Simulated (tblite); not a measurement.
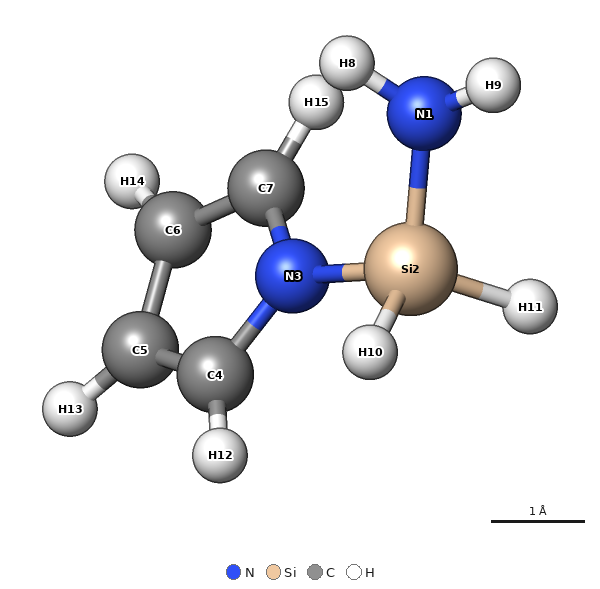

Fig. 1: The starting structure (ball-and-stick view, seen at a tilt; atoms are numbered from 1 in the order of the input).

## Molecular dynamics, with input and output: C₄H₈N₂Si (part 1 of 2)

System: C₄H₈N₂Si, SMILES N[SiH2]n1cccc1.
Method: GFN2-xTB Langevin dynamics, gas phase (tblite 0.8.0).

Input file:
```
{"job": {"kind": "md", "xc": "GFN2-xTB", "basis": "xTB", "temperature": 300, "steps": 2000, "every": 50}, "charge": 0, "multiplicity": 1}
N      2.354937     0.958425     0.149710
Si     1.624695    -0.568590    -0.142306
N     -0.091257    -0.258570    -0.030407
C     -1.052762    -1.163200     0.327322
C     -2.282739    -0.590143     0.219815
C     -2.077495     0.734822    -0.233012
C     -0.733768     0.898423    -0.377385
H      2.031871     1.521412     0.920859
H      3.351158     1.050433     0.045327
H      1.878082    -1.643016     0.824438
H      2.006030    -0.947620    -1.502642
H     -0.777793    -2.152867     0.635255
H     -3.227200    -1.049417     0.438960
H     -2.837686     1.467267    -0.424218
H     -0.170489     1.750630    -0.700974
```

The first line tells a small driver script what to run in tblite; the rest is the geometry in Å.

Machine: 1 CPU thread, shared host.

Run as:
```bash
OMP_NUM_THREADS=1 python <driver script> task.json out
```

Output:
```
t/fs     T/K      E/eV
    0.0   239.3   -551.09797
   25.0   127.1   -550.85014
   50.0   181.0   -550.72926
   75.0   219.5   -550.87093
  100.0   133.8   -550.81318
  125.0   183.5   -550.80548
  150.0   220.5   -550.73669
  175.0   283.1   -550.72803
  200.0   257.6   -550.53647
  225.0   277.7   -550.45454
  250.0   214.0   -550.41570
  275.0   325.6   -550.55888
  300.0   334.9   -550.53371
  325.0   309.2   -550.39825
  350.0   405.9   -550.49362
  375.0   374.9   -550.48554
  400.0   303.5   -550.41583
  425.0   302.7   -550.49987
  450.0   308.9   -550.43586
  475.0   289.0   -550.46065
  500.0   334.8   -550.28025
  525.0   255.4   -550.29711
  550.0   353.3   -550.55498
  575.0   327.6   -550.66553
  600.0   322.7   -550.63544
  625.0   310.3   -550.66468
  650.0   348.0   -550.64723
  675.0   311.0   -550.63642
  700.0   343.3   -550.67820
  725.0   264.4   -550.54077
  750.0   295.2   -550.68267
  775.0   368.2   -550.77697
  800.0   288.3   -550.66775
  825.0   274.5   -550.62903
  850.0   262.3   -550.70142
  875.0   277.6   -550.60149
  900.0   273.0   -550.63049
  925.0   230.4   -550.63701
  950.0   293.0   -550.69560
  975.0   261.1   -550.63363
 1000.0   283.9   -550.37785
```

Trajectory as extended XYZ (Å, eV, eV/Å), 31 of the 41 frames kept, from step=0 to step=40:
```
15
Properties=species:S:1:pos:R:3:forces:R:3 step=0 time_fs=0.0 energy=-551.09797 temperature=239.3
N     2.3549    0.9584    0.1497   -0.0001  -0.0014   0.0012
Si    1.6247   -0.5686   -0.1423    0.0014   0.0031  -0.0059
N    -0.0913   -0.2586   -0.0304   -0.0003   0.0003   0.0030
C    -1.0528   -1.1632    0.3273    0.0010  -0.0003  -0.0044
C    -2.2827   -0.5901    0.2198   -0.0005   0.0035   0.0009
C    -2.0775    0.7348   -0.2330    0.0035  -0.0004  -0.0018
C    -0.7338    0.8984   -0.3774   -0.0041  -0.0016   0.0008
H     2.0319    1.5214    0.9209    0.0000  -0.0011  -0.0014
H     3.3512    1.0504    0.0453   -0.0017  -0.0002  -0.0005
H     1.8781   -1.6430    0.8244    0.0020  -0.0038   0.0020
H     2.0060   -0.9476   -1.5026   -0.0014   0.0008   0.0052
H    -0.7778   -2.1529    0.6353   -0.0009   0.0004   0.0030
H    -3.2272   -1.0494    0.4390    0.0019  -0.0043  -0.0019
H    -2.8377    1.4673   -0.4242   -0.0009   0.0032   0.0027
H    -0.1705    1.7506   -0.7010    0.0000   0.0019  -0.0030
15
Properties=species:S:1:pos:R:3:forces:R:3 step=1 time_fs=25.0 energy=-550.85014 temperature=127.1
N     2.3545    0.9302    0.1633    0.1373  -0.0816  -0.1635
Si    1.6283   -0.5849   -0.1577   -1.0938   0.0088   0.1082
N    -0.1113   -0.2057   -0.0057    1.3414  -0.1283   0.1796
C    -1.0436   -1.1169    0.3749    0.5756   0.0116  -0.0768
C    -2.2750   -0.6129    0.2046   -0.4831   1.2024  -0.0672
C    -2.0932    0.7393   -0.2639   -0.8729  -0.3169  -0.2654
C    -0.7638    0.9465   -0.3771    0.9212  -0.6255  -0.4523
H     2.3567    1.2088    1.1373    0.3410   0.2082  -0.3742
H     3.2007    1.1212   -0.3582   -0.0779   0.2003   0.5573
H     1.9860   -1.6922    0.7431   -0.1562   0.1169   0.0183
H     1.8494   -0.9976   -1.5305    0.1407   0.0382  -0.2428
H    -0.7355   -2.0579    0.7536    0.0993  -0.4707   0.0845
H    -3.1558   -1.1631    0.4384   -0.5047   0.2076  -0.0404
H    -2.8309    1.4712   -0.5787    0.0140  -0.4326   0.3364
H    -0.1630    1.7091   -0.8529   -0.3820   0.0618   0.3985
15
Properties=species:S:1:pos:R:3:forces:R:3 step=3 time_fs=75.0 energy=-550.87093 temperature=219.5
N     2.3844    0.8933    0.1602   -0.7360  -0.3965  -0.0509
Si    1.5155   -0.5622   -0.2601   -0.0278   0.9327   0.1084
N    -0.1795   -0.2198    0.0876   -0.5222   0.6629  -0.6893
C    -1.1866   -1.0793    0.4389    0.7119  -0.9042   0.6906
C    -2.4029   -0.5444    0.2168   -0.1290   1.1892   0.0684
C    -2.1711    0.7726   -0.3033    0.1862  -1.4331   0.1122
C    -0.8268    0.9066   -0.4136    0.0253  -0.3536   0.1690
H     2.1820    1.4231    1.0038    0.0678  -0.2970  -0.3498
H     3.3619    0.8955   -0.0516    0.2331   0.1130   0.0415
H     2.0053   -1.7021    0.4853   -0.1584  -0.3586   0.2311
H     1.6325   -0.7912   -1.7066    0.0693   0.0765   0.0879
H    -0.9182   -2.0127    0.9165   -0.1110   0.0971  -0.2337
H    -3.3913   -0.8758    0.4521    0.0543  -0.4683   0.0504
H    -2.9878    1.3735   -0.5963   -0.1211   0.7496  -0.2330
H    -0.2923    1.7033   -0.8596    0.4577   0.3904  -0.0029
15
Properties=species:S:1:pos:R:3:forces:R:3 step=4 time_fs=100.0 energy=-550.81318 temperature=133.8
N     2.3620    0.9012    0.1635    0.6174   0.2026   0.6216
Si    1.4629   -0.4827   -0.3038   -0.0198  -0.0956  -0.1362
N    -0.2247   -0.2414    0.0175   -0.3897   0.8353   0.0339
C    -1.1951   -1.0911    0.4607   -0.8036   0.2345  -0.3641
C    -2.4193   -0.4839    0.2936    0.4503  -0.1185  -0.3837
C    -2.1843    0.7825   -0.3165   -1.1231  -0.4732   0.9942
C    -0.8541    0.9025   -0.3904    1.4223   1.0821  -0.8905
H     1.9654    1.4387    0.9362    0.3849  -0.1589  -0.2996
H     3.3918    0.8394    0.2470   -1.1391   0.0868  -0.0650
H     1.5971   -1.7658    0.3168    0.4082  -0.6387   0.4435
H     1.6275   -0.5852   -1.7300    0.1502  -0.0142  -0.5235
H    -0.9129   -2.0791    0.7545   -0.1537  -0.0816   0.2512
H    -3.4266   -0.7997    0.4688    0.1182  -0.5204   0.2831
H    -3.0002    1.4638   -0.4949    0.4254   0.1413  -0.2046
H    -0.2517    1.7251   -0.7914   -0.3479  -0.4815   0.2397
15
Properties=species:S:1:pos:R:3:forces:R:3 step=5 time_fs=125.0 energy=-550.80548 temperature=183.5
N     2.2588    0.8734    0.2983   -0.0809   0.0114  -0.3560
Si    1.4555   -0.4940   -0.3198    0.3660  -0.9862   0.4518
N    -0.2322   -0.1588   -0.0483   -0.8466   0.5390  -0.2312
C    -1.1809   -1.0379    0.3813    0.0976  -0.8996   0.6871
C    -2.4345   -0.5092    0.3256   -0.3681  -0.0519  -0.4284
C    -2.2459    0.7935   -0.2070   -1.8934   0.4692   0.4006
C    -0.9377    0.9646   -0.4404    0.9466   0.1045   0.2118
H     1.8205    1.4737    0.9557   -0.2639   0.3879   0.4052
H     3.2468    0.8817    0.3929    0.5310   0.0506   0.0126
H     1.9368   -1.7578    0.4150   -0.5699   0.7084  -0.4536
H     1.6547   -0.6457   -1.7536    0.0739   0.0203  -0.1558
H    -0.8227   -1.9390    0.8553   -0.2573  -0.1079  -0.2975
H    -3.4294   -0.9620    0.4530    1.0056   0.1835   0.2935
H    -3.0633    1.5401   -0.2487    0.8469  -0.6053  -0.3491
H    -0.4624    1.8461   -0.7950    0.4126   0.1761  -0.1910
15
Properties=species:S:1:pos:R:3:forces:R:3 step=7 time_fs=175.0 energy=-550.72803 temperature=283.1
N     2.2181    0.7829    0.4638   -0.3650  -0.5307  -0.8249
Si    1.3934   -0.4825   -0.3689    0.4004  -0.5704   0.5933
N    -0.3099   -0.1864   -0.1812    1.1154   0.7438  -0.2608
C    -1.2030   -1.0800    0.2696   -1.5124   0.1573   0.7612
C    -2.4320   -0.4728    0.4177    1.8066   1.1862  -1.5822
C    -2.2703    0.8572   -0.1245    0.2813   0.5669   0.7537
C    -0.9280    1.0240   -0.3994   -0.0884  -0.1291  -0.0723
H     1.9548    1.0852    1.3690   -0.1391   0.1813   0.6932
H     3.1815    0.9537    0.2611    0.2559   0.0231   0.0707
H     1.5380   -1.9484   -0.0633   -0.0628   0.5388   0.2713
H     1.9144   -0.4034   -1.6918    0.1251   0.2822  -0.8896
H    -0.9453   -2.0675    0.6020    0.2081   0.0308  -0.1997
H    -3.2800   -0.9784    0.7316   -1.3138  -0.3337   0.4017
H    -2.9780    1.7079   -0.1546    0.3553  -1.0431   0.0286
H    -0.2956    1.8929   -0.7166   -1.0667  -1.1034   0.2559
15
Properties=species:S:1:pos:R:3:forces:R:3 step=8 time_fs=200.0 energy=-550.53647 temperature=257.6
N     2.2152    0.7160    0.4533   -0.5536  -0.4078  -0.2065
Si    1.4177   -0.4942   -0.4482   -0.3222  -0.3818  -0.5158
N    -0.3417   -0.2613   -0.2273    1.3682   0.9721  -0.3510
C    -1.2695   -1.0708    0.2772   -2.0968  -1.0104  -0.0643
C    -2.4907   -0.4308    0.3675   -0.0622  -0.8791   0.4854
C    -2.2308    0.9133    0.0589   -0.2735   0.9612  -1.4208
C    -0.9311    0.9754   -0.4177   -0.9344  -1.0515   1.2259
H     1.8586    0.8060    1.3932    0.6213   0.6139  -0.1272
H     2.9500    1.2880    0.0908   -0.0266   0.2080   0.4976
H     1.8935   -1.7724    0.1539   -0.4715   0.1965  -0.3690
H     1.5843   -0.3208   -1.9265    0.1028  -0.0965   0.6254
H    -1.2282   -2.1397    0.3611    0.7760  -0.0475   0.1059
H    -3.4222   -0.9959    0.6086    0.9142   1.0936  -0.0164
H    -2.9611    1.7393   -0.0504    0.6228  -0.7750   0.2880
H    -0.3640    1.7791   -0.7882    0.3355   0.6044  -0.1571
15
Properties=species:S:1:pos:R:3:forces:R:3 step=9 time_fs=225.0 energy=-550.45454 temperature=277.7
N     2.1753    0.7249    0.3390    0.0903  -0.1187  -0.5502
Si    1.3873   -0.5402   -0.5390    0.0590   0.7099   0.0181
N    -0.3554   -0.3106   -0.2716    1.5999   1.2023  -0.7518
C    -1.2992   -1.1357    0.1882   -2.4475   0.9700   1.0661
C    -2.4540   -0.3557    0.4218    0.9949  -2.6783   0.4151
C    -2.2026    0.8958   -0.0243    2.3350   1.4087  -0.3437
C    -0.8633    0.9646   -0.3607   -0.6869  -0.1862  -0.7060
H     2.1822    0.8348    1.3326   -0.1013  -0.0549   0.2044
H     2.7582    1.4226   -0.1125   -0.1927  -0.4049   0.1865
H     1.4201   -1.9064   -0.0643    0.4450  -0.3131   0.0599
H     1.9683   -0.2412   -1.8818   -0.5093  -0.2904   0.3558
H    -1.1936   -2.1604    0.4504    0.4260  -0.2644  -0.1141
H    -3.2979   -0.5623    1.0270   -0.6160  -0.7648  -0.1287
H    -2.8430    1.6988    0.0450   -1.1221   1.4475   0.0108
H    -0.2929    1.7991   -0.7765   -0.2744  -0.6627   0.2777
15
Properties=species:S:1:pos:R:3:forces:R:3 step=11 time_fs=275.0 energy=-550.55888 temperature=325.6
N     2.1033    0.6552    0.0832   -0.3631   0.1882   2.1772
Si    1.3211   -0.6396   -0.7187   -0.5027  -0.4117  -0.1574
N    -0.3893   -0.3102   -0.3332    1.6751   0.2836  -0.1272
C    -1.2732   -1.0507    0.3563   -0.6609  -1.4351  -0.0108
C    -2.4344   -0.3313    0.5334   -0.6236  -1.8902   1.4400
C    -2.2300    0.9152    0.0049    1.8908   1.4839  -1.0240
C    -0.8944    0.9310   -0.4637   -3.2683  -0.6223   0.5799
H     1.8000    0.6701    1.0834   -0.4054   0.2888  -0.9672
H     3.0781    0.7272    0.2757    0.9012  -0.0899  -0.8968
H     1.4878   -1.9558   -0.0878    0.0877  -0.0641  -0.2223
H     1.6557   -0.5456   -2.1568   -0.2105  -0.0272   0.4281
H    -1.0797   -2.1219    0.5166   -0.1361   0.8377   0.0884
H    -3.2870   -0.7031    1.1376    0.6171   0.4084  -0.7919
H    -2.9177    1.7369   -0.0984    0.0675  -0.0818   0.2514
H    -0.4371    1.6815   -0.9993    0.9311   1.1317  -0.7673
15
Properties=species:S:1:pos:R:3:forces:R:3 step=12 time_fs=300.0 energy=-550.53371 temperature=334.9
N     2.2052    0.5731    0.1316    0.7893  -0.4208  -0.6952
Si    1.2902   -0.6332   -0.7528    0.3505   1.4679  -0.4643
N    -0.3499   -0.2491   -0.3035    1.0285   0.2483  -0.7662
C    -1.1798   -1.0605    0.3786   -0.4575   0.2543   0.0173
C    -2.3939   -0.4439    0.5487    1.6522   0.5906  -0.1851
C    -2.2281    0.8596   -0.0300   -0.0906  -0.2073   0.3289
C    -0.9737    0.9282   -0.5884   -0.5702   0.1032   0.7856
H     1.9162    1.4000    0.6454   -0.1824  -0.6210  -0.1868
H     3.1170    0.7428   -0.3126   -0.5483  -0.0133   0.6087
H     1.3859   -2.0949   -0.6778    0.2158   0.1977   0.3018
H     1.5661   -0.1779   -2.1642   -0.2776  -0.4649   0.3624
H    -0.7277   -1.9521    0.7480   -0.4364  -0.4959   0.0761
H    -3.1304   -0.8685    1.1713   -0.8783   0.1055   0.1121
H    -2.9056    1.6859    0.0993   -0.1603  -0.1777  -0.3523
H    -0.4269    1.7672   -1.0179   -0.4347  -0.5667   0.0572
15
Properties=species:S:1:pos:R:3:forces:R:3 step=13 time_fs=325.0 energy=-550.39825 temperature=309.2
N     2.3193    0.4889    0.1635    0.5212   1.4861  -0.0421
Si    1.3603   -0.4867   -0.8429   -0.6615  -1.5657   0.6257
N    -0.3202   -0.2364   -0.2670    0.4957  -0.2371  -0.0123
C    -1.1166   -1.0930    0.4627    1.0382  -0.4083  -0.6531
C    -2.3390   -0.5469    0.6094   -1.0538  -0.1819  -0.5307
C    -2.3154    0.7301   -0.0533   -1.6831  -1.1186   0.7691
C    -1.1102    0.8423   -0.5956    1.8429   0.3543  -0.6709
H     1.7173    1.2630    0.3842    0.1857   0.7301   0.5513
H     3.2631    0.8621   -0.0030   -0.7192  -0.5267  -0.0605
H     1.9986   -1.7083   -0.3342   -0.4365  -0.3467  -0.3109
H     1.0842   -0.5804   -2.2524    0.2156   0.3257  -0.6223
H    -0.7615   -2.0988    0.6833   -0.0690   0.6317   0.1286
H    -3.2110   -1.1561    0.8443    0.2519   0.7263   0.5073
H    -3.1604    1.3794   -0.1548    0.0026   0.1355   0.0131
H    -0.7317    1.6003   -1.2677    0.0693  -0.0048   0.3078
15
Properties=species:S:1:pos:R:3:forces:R:3 step=15 time_fs=375.0 energy=-550.48554 temperature=374.9
N     2.3661    0.7893    0.1741   -0.4521  -0.8019   0.1228
Si    1.3836   -0.4470   -0.6062    0.3852   0.1355  -1.0002
N    -0.3109   -0.2862   -0.2496    0.1391  -0.3853   0.5911
C    -1.0385   -1.1442    0.5270    2.3089  -1.8748   0.5233
C    -2.2786   -0.7487    0.6854   -1.0759   2.4203  -1.6775
C    -2.3534    0.4736   -0.0901   -2.4253  -0.7476   1.2259
C    -1.1827    0.6911   -0.6514    1.8258   0.6061  -0.2697
H     1.8326    1.3224    0.8624    0.4629  -0.0699  -0.2147
H     3.2745    0.4976    0.5580   -0.7460   0.3345  -0.3157
H     1.8376   -1.8079   -0.2941   -0.0950   0.1405   0.1614
H     1.1768   -0.4059   -2.1115    0.6470   0.2840   0.6023
H    -0.6126   -2.0481    0.9584    0.2368   0.3870  -0.3012
H    -3.1412   -1.2198    0.9893   -1.1275  -0.8725   1.0849
H    -3.2714    1.0170   -0.1364   -0.0711   0.3784  -0.2931
H    -0.8088    1.5217   -1.2101   -0.0128   0.0657  -0.2395
15
Properties=species:S:1:pos:R:3:forces:R:3 step=16 time_fs=400.0 energy=-550.41583 temperature=303.5
N     2.2705    0.7839    0.1922    0.2670   0.0568  -0.2597
Si    1.4436   -0.4716   -0.6074   -1.2836  -0.2944   1.2385
N    -0.3513   -0.2972   -0.1280    2.7495  -0.6713  -0.8813
C    -1.0188   -1.1785    0.6601    0.6985  -1.4949   0.6857
C    -2.2827   -0.7902    0.7810   -2.5382   2.0963  -0.3894
C    -2.4455    0.4533   -0.0257   -0.1417  -2.5735   1.7552
C    -1.2295    0.6455   -0.5406    1.0443   1.1950  -1.3011
H     1.7806    1.4595    0.7233   -0.0744   0.4898   0.5487
H     3.2594    0.7269    0.3686   -0.2162   0.1833   0.0768
H     1.7417   -1.7210    0.1031   -0.1078  -0.1953  -0.2512
H     2.0460   -0.3841   -1.9218   -0.4818  -0.1798  -0.4979
H    -0.6294   -2.1072    1.1127    0.2281   0.9588  -0.5172
H    -3.0905   -1.2078    1.3912    0.5827   0.1087  -0.4458
H    -3.3706    0.9523   -0.1134   -0.3054   0.4806  -0.2061
H    -0.8354    1.3812   -1.2490   -0.4209  -0.1601   0.4450
15
Properties=species:S:1:pos:R:3:forces:R:3 step=17 time_fs=425.0 energy=-550.49987 temperature=302.7
N     2.1364    0.8507    0.2854   -1.8460  -1.1185   0.1412
Si    1.3718   -0.5011   -0.5084   -0.7232   1.3425  -0.0600
N    -0.3243   -0.2972   -0.0833    1.9050  -1.6698   0.7807
C    -1.0035   -1.1640    0.7080    0.1400  -0.6365   0.7199
C    -2.2868   -0.8480    0.8553   -2.3148   2.8910  -1.2227
C    -2.4168    0.3775    0.0123   -0.8373  -0.9884   0.9969
C    -1.1786    0.6245   -0.4792   -1.6670   0.7947  -0.2232
H     1.5961    1.4901    0.8852    0.8527  -0.4761  -0.6783
H     3.0227    1.1014   -0.0469    0.9836   0.7779   0.0416
H     1.6171   -1.8542   -0.1001    0.4187  -0.3856   0.2479
H     1.3097   -0.3786   -1.9803    0.3224   0.0123   0.1376
H    -0.6035   -1.9403    1.2819    1.1850  -0.9040   0.1599
H    -3.0941   -1.2631    1.4844    0.8823   0.2118  -0.7178
H    -3.2967    0.9909   -0.2064    0.4167  -0.5375   0.3544
H    -0.8632    1.4309   -1.0702    0.2819   0.6861  -0.6781
15
Properties=species:S:1:pos:R:3:forces:R:3 step=19 time_fs=475.0 energy=-550.46065 temperature=289.0
N     1.9120    1.0129    0.2733    1.3091   1.2957   0.5726
Si    1.3859   -0.3784   -0.4848   -2.0286  -1.6615  -0.3373
N    -0.3782   -0.3941   -0.0064    2.2853  -0.1609  -0.5877
C    -1.0824   -1.2355    0.7641   -0.1934  -1.0017   1.7602
C    -2.3286   -0.7483    0.9415   -2.5326   1.0287  -0.4126
C    -2.4916    0.4028    0.0553    2.5377  -2.2445   2.0103
C    -1.2050    0.5824   -0.3613   -1.1748   1.8105  -1.4411
H     1.3374    1.5590    0.8934    0.1211  -0.0707   0.0586
H     2.8967    1.2903    0.2814   -0.7257  -0.0842   0.0865
H     1.7215   -1.7489    0.0025    0.1944   0.4910  -0.1874
H     1.5110   -0.1672   -1.9493   -0.0183  -0.2263   0.3649
H    -0.6300   -2.0181    1.3596    0.0852   0.0296  -0.4533
H    -3.1951   -1.0039    1.5924    1.1712  -0.4502  -0.6456
H    -3.3370    0.9889    0.0479   -1.1555   1.0459  -0.3641
H    -0.8315    1.3921   -0.9484    0.1250   0.1988  -0.4241
15
Properties=species:S:1:pos:R:3:forces:R:3 step=20 time_fs=500.0 energy=-550.28025 temperature=334.8
N     1.8214    1.1889    0.2204   -1.3103   0.6177   0.6094
Si    1.2583   -0.2923   -0.4876    0.2796   0.9175  -0.5585
N    -0.3981   -0.4306   -0.0139    1.7920   0.3439  -0.4199
C    -1.0851   -1.2103    0.8184   -1.2070  -1.3894   0.3064
C    -2.3985   -0.8396    0.8849    0.7853   1.5584  -0.4055
C    -2.3560    0.4315    0.1789   -4.8598  -1.0151   0.6875
C    -1.1921    0.5653   -0.4327   -0.3076   1.2485  -0.2841
H     1.3729    1.9143    0.8116   -0.2229  -1.0886  -0.8921
H     2.7760    1.3925    0.3046    1.4123  -0.0640  -0.2496
H     2.1739   -1.2446    0.0605    0.1599  -0.6791   0.0824
H     1.0649   -0.3463   -2.0042    0.3946   0.1230   0.8079
H    -0.6325   -2.0982    1.1620    0.3859  -0.6491   0.3899
H    -3.2737   -1.3085    1.3214    0.6188   0.2774   0.0680
H    -3.3316    0.9698    0.0257    1.3943  -0.2168   0.0699
H    -0.9652    1.3876   -1.0695    0.6850   0.0156  -0.2116
```

Timing: the tblite run behind this (15 atoms in its input) took 27 s of wall time on one thread of AMD EPYC, with a peak memory of 0.18 GiB. The machine was shared with other jobs.
